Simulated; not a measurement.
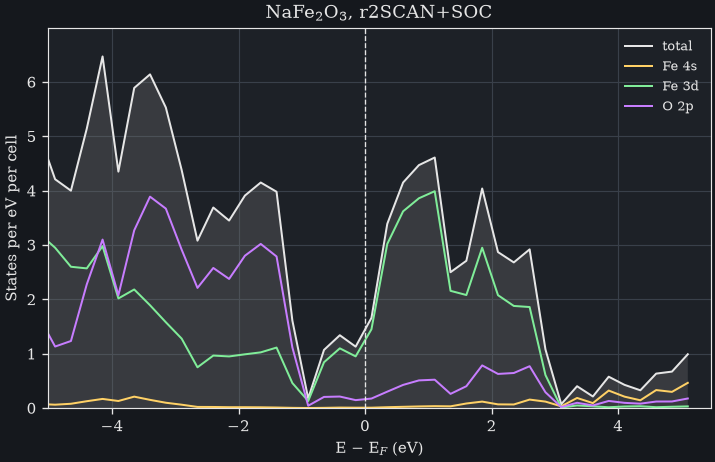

Density of states. Energies are counted from the Fermi level. The partial curves are projected on Löwdin-orthogonalised atomic shells.

System: NaFe₂O₃, space group P1, 6 atoms in the cell.

```xyz
6
Lattice="3.0554 0.1174 -0.0778 -1.4261 2.4869 0.1338 -0.1986 0.2798 8.0828" Properties=species:S:1:pos:R:3 pbc="T T T"
Na   -1.4510    2.6119    4.1684
O    -0.1330    1.8790    5.3397
O     1.6646    0.9103    2.5990
O     0.0812    0.1119    0.1068
Fe   -0.0460    1.3299    1.3212
Fe    1.3616    1.3398    6.6379
```

Level of theory: DFT with r2SCAN, PAW plane waves, spin-orbit coupling, 7×7×3 k mesh, Fermi-Dirac smearing of 0.1 eV.

What is the density of states at the Fermi level?

It is a metal. The density of states at the Fermi level isn't well fixed here: it changes fast, and within 0.3 eV it runs from 1.1 to 3 per eV and cell.

Which states dominate at the Fermi level?

By projected weight, the states within 0.3 eV of the Fermi level are Fe 3d (85 %).

The run is magnetic, with a net spin moment of 9.0 μB a cell, so time reversal doesn't pair the spinor levels.

The run behind this (6 atoms in its input) took 4.8 min on 2 threads (processor not recorded). The program was a development build.
